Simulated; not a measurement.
Run report: Ru, single-point calculation

System: Ru (2 atoms in the cell).
Method: DFT, PBE, plane waves, PAW, no spin polarisation.

The structure was made by a generator, so it may or may not be a known phase. Figures and captions count atoms from 1; the log counts them from 0 in places.

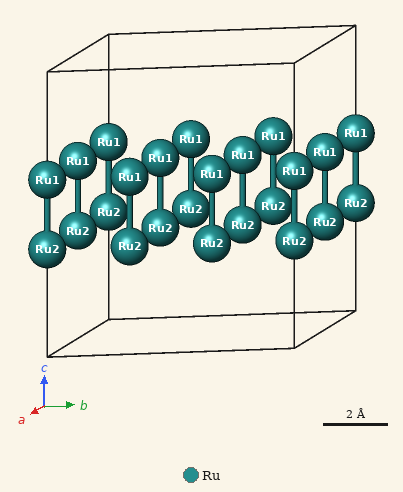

Figure 1. The input geometry (ball-and-stick view of the 2 × 3 repeat of the cell, with the vacuum cut short, seen slightly off an axis; atoms are numbered from 1 in the order of the input). Near neighbours in the crystal (not all of them lie inside the picture): Ru has 1 Ru at 2.26 Å.

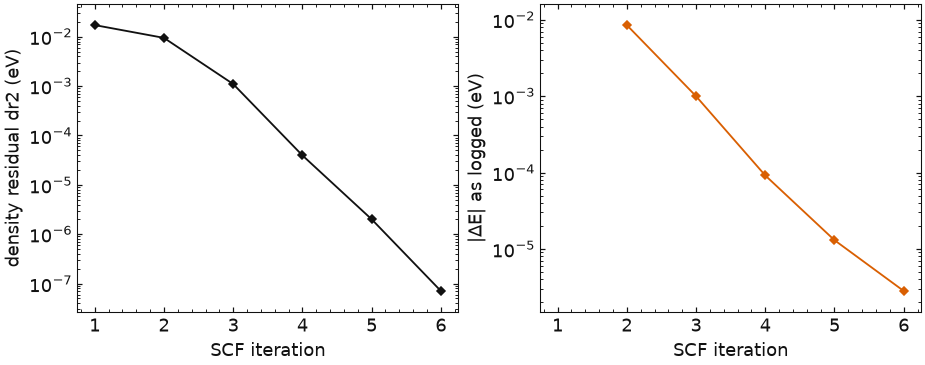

Figure 2. Convergence of the self-consistent field: density residual dr2 and size of the energy change against the SCF iteration. The residual falls at every step.

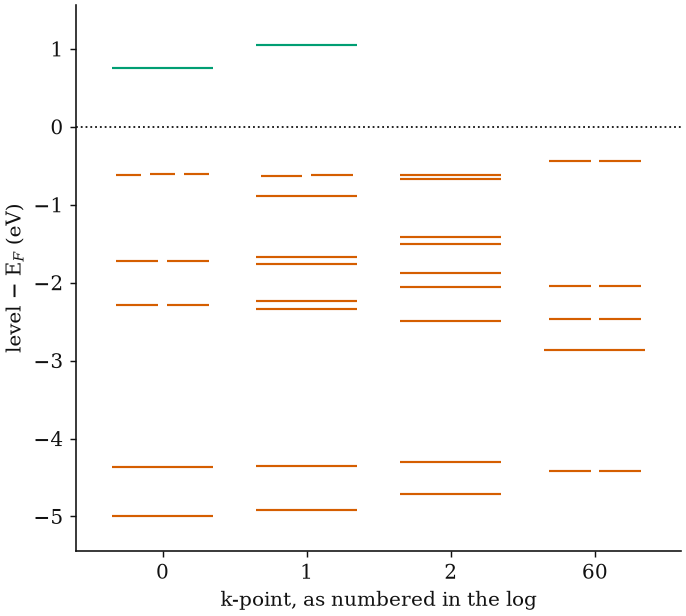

Figure 3. Kohn–Sham levels near the Fermi level (dotted) at the few k-points that the log prints; levels within 0.02 eV of each other stand side by side. The system is metallic on the full mesh.

The input that produced these results follows, with the program's output.

### Input
```yaml
crystal:
  lattice:
    - [2.6217539754, -2.758e-07, 0.0]
    - [-1.3108767489, 2.2705056831, 0.0]
    - [0.0, 0.0, 28.02346232]
  atoms:
    - { symbol: Ru, position: [0.0, 0.0, 0.3436460302] }
    - { symbol: Ru, position: [0.0, 0.0, 0.2629885036] }
  periodic: [true, true, false]
basis:
  ecutwfc: 420
kpoints:
  mp_grid: { grid: [24, 24, 1] }
hamiltonian:
  xc: pbe
scf:
  occupations: { method: gaussian, width: 0.1 }
  mixing: { algorithm: anderson, beta: 0.7, ndim: 4 }
output:
  forces: true
  eigenvalues: true
  stress: true
```

Launched with:
```bash
dft run input.yaml --threads 1 --pin off --max-ram 2048MiB --backend cpu --events-out ev --progress --plain --runs-dir out
```

### Output
```
Engine: dft, aarch64-unknown-linux-gnu
Pseudopotentials: kind: paw
Pseudopotential: Ru, paw, valence charge 16, recommended cutoff 420 eV (normal), Ru.paw
Functional definition: PBE
  parameter kappa = 0.804
  parameter beta = 0.06672455060314922
  exchange = pbe_x(kappa = kappa, mu = beta*pi^2/3)
  correlation = pbe_c(beta = beta)
Crystal: 2 atoms, lattice volume = 166.815 Å³
Basis set: ecut = 420 eV, 3339 PW (Γ), exchange–correlation on 36×36×384 points (8 copies of the dense FFT grid, shifted against one another)
Bands: 20, of which v1, the nominal top of the filled ones, is band 16 counted from 1 (15 counted from 0)
Symmetry: 24 space group operations
Space group: P6/mmm (ITA 191), of the structure as read, at distance tolerance 5.5e-5 Å
k-points: 61 of 576
Non-local potential: Ru, projectors of the file, l = 0: 3, l = 1: 2, l = 2: 2, l = 3: 1
PAW form: soft (Blöchl's): semilocal exchange-correlation on the pseudo side does not see the compensation charge
PAW one-centre angular grid: Ru, 590 points (default); XC on 64 Gauss nodes
Initial density: superposition of atomic densities (neutral atoms: chi_scale 0, normalization atom), corrected by the library's trained network
Initial wavefunctions: pseudopotential atomic-orbital guess
Functional: x = pbe(κ = 0.804, μ = 0.2195149727645171), c = pbe(β = 0.06672455060314922)
SCF iter   1: F=—  HF=-11755.467600 eV  |F-HF|=—  |Δ(HF+E_count)|=         —  Δρ=4.50e-3  dr2=1.72e-2  ethr=1.77e-3  ⟨swp⟩=12.0  Hψ=9691  notcnv=0
preconditioner: auto → LDOS  [metal: Δε(μ)=0.084 eV  Ē_g=5.208 eV  σ=0.100 eV  W_gap=0.45  n_scr=18 (ndim 4)  ℏωp=11.5 eV  f_vac=0.763  D(μ)=1.90/eV (n_scr^D=12)  β=0.7 kept]
SCF iter   2: F=—  HF=-11755.476144 eV  |F-HF|=—  |Δ(HF+E_count)|=   8.54e-3  Δρ=1.72e-3  dr2=9.47e-3  ethr=5.39e-5  ⟨swp⟩=4.2  Hψ=3794  notcnv=0  defer=12  κ⁻¹=1.0e0(r=1)
SCF iter   3: F=—  HF=-11755.475140 eV  |F-HF|=—  |Δ(HF+E_count)|=   1.00e-3  Δρ=7.31e-4  dr2=1.10e-3  ethr=2.96e-5  ⟨swp⟩=3.2  Hψ=2203  notcnv=0  defer=12  κ⁻¹=6.5e-1(r=2)
SCF iter   4: F=—  HF=-11755.475231 eV  |F-HF|=—  |Δ(HF+E_count)|=   9.16e-5  Δρ=1.66e-4  dr2=3.95e-5  ethr=3.44e-6  ⟨swp⟩=3.7  Hψ=2711  notcnv=0  defer=12  κ⁻¹=1.6e-2(r=3)
SCF iter   5: F=—  HF=-11755.475244 eV  |F-HF|=—  |Δ(HF+E_count)|=   1.30e-5  Δρ=3.43e-5  dr2=2.01e-6  ethr=1.23e-7  ⟨swp⟩=3.9  Hψ=2969  notcnv=0  defer=12  κ⁻¹=2.5e-3(r=3)
SCF iter   6: F=-11755.475248 eV  HF=-11755.475247 eV  |F-HF|=9.14e-7  |Δ(HF+E_count)|=   2.81e-6  Δρ=1.05e-5  dr2=7.10e-8  ethr=3.13e-10  ⟨swp⟩=14.1  Hψ=10321  notcnv=0
SCF 1 converged in 6 iterations: F = -11755.475248 eV  dr2 = 7.10e-8
  greatest PAW one-centre occupation: 0.998 electrons in one spin orbital (limit 2), on the Ru atom at site 1 (counted from 0), in its partial waves of l = 0
SCF converged after 6 iterations
Stability not checked: this state was not tested for a lower state beside it, because the mixer in use, unlike msr1, does not test its closes by its own steps (another_mixer; see scf.mixing.algorithm and scf.lower_state_search)
Free energy (F): -11755.475248 eV
Harris-Foulkes:  -11755.475247 eV  (|F-HF|=9.14e-7)
Internal energy: -11755.465822 eV  (E = F + TS)
E sigma→0 (E₀):  -11755.470535 eV
Entropy (-TS):   -0.009426 eV (-4.713 meV/atom)
Fermi energy:    -5.075537 eV
--- Per-component energies (eV) ---
  E_band       = -1012.067628
  E_kinetic    = 1028.902604
  E_local      = -90167.309841  (includes V_loc(G=0)·N_el)
  E_nonlocal   = 689.260893
  E_hartree    = 44179.239758
  E_xc         = -379.067830
  E_vxc        = -475.576785  (∫ρ·V_xc dr)
  E_paw        = -6922.913094  (= ΣΔE_a)
  E_vpaw       = -445.790239  (= ΣTr[D̂ρ^β])
  E_aug_tail   = -0.000371  (compensation charges beyond the density's cutoff)
  E_ewald      = 39816.422059
  E_smearing   = -0.009426  (= −TS)
  E_closure    = 0.000000  (closes the sum)
  Σ components = -11755.475248   (vs F -11755.475248, Δ=0.00e0)
--- Forces (eV/Å), atoms counted from 1 ---
  atom   1  Ru    -0.00000000     0.00000000    -0.00031544
  atom   2  Ru    -0.00000000    -0.00000000     0.00031544
  max |Σ_I F_I| component: 3.45e-26 eV/Å
--- 2D stress c σ (N/m, compression-positive) ---
        0.004727      -0.000000       0.000000
       -0.000000       0.004727       0.000000
        0.000000       0.000000       0.000000
  P = ½ c Tr σ = 0.0047 N/m
--- Band table (eV; the first three rows and the last of 61) ---
  k-point 0: bands = ["-78.0399", "-77.8365", "-48.6484", "-47.4140", "-47.4140", "-47.3913", "-47.2826", "-47.2826", "-11.7824", "-10.0703", "-9.4438", "-7.3639", "-7.3639", "-6.7963", "-6.7963", "-5.6922", "-5.6839", "-5.6839", "-4.3219", "-3.4243"]
  k-point 1: bands = ["-78.0373", "-77.8339", "-48.6456", "-47.4320", "-47.4182", "-47.3893", "-47.2996", "-47.2866", "-11.7103", "-9.9968", "-9.4265", "-7.4168", "-7.3067", "-6.8394", "-6.7407", "-5.9612", "-5.7009", "-5.6919", "-4.0308", "-3.4369"]
  k-point 2: bands = ["-78.0296", "-77.8264", "-48.6374", "-47.4846", "-47.4303", "-47.3840", "-47.3488", "-47.2982", "-11.5015", "-9.7848", "-9.3765", "-7.5654", "-7.1372", "-6.9564", "-6.5755", "-6.4850", "-5.7498", "-5.6965", "-3.4711", "-3.4619"]
  k-point 60: bands = ["-77.8631", "-77.6653", "-48.4605", "-48.1244", "-48.1244", "-47.9595", "-47.9595", "-47.2542", "-9.4881", "-9.4881", "-7.9351", "-7.5453", "-7.5453", "-7.1182", "-7.1182", "-5.5190", "-5.5190", "-3.2776", "3.7251", "3.7251"]
```

### Results in brief

| quantity | value |
| --- | --- |
| outcome | converged |
| electrons treated | 32 |
| free energy | −11755.4752 eV |
| Fermi energy | −5.076 eV |
| gap on the k-point mesh | none (metallic) |
| largest force (length of the vector) | under 0.001 eV/Å |
| hardware | 1 thread of Arm Neoverse V1, 24 GiB of memory available, shared host |
| wall time | 12 s |
| peak memory | 0.45 GiB |

### Remarks

Settings chosen away from the usual ones: scf.mixing.algorithm set to anderson; scf.mixing.beta set to 0.7; scf.mixing.ndim set to 4.
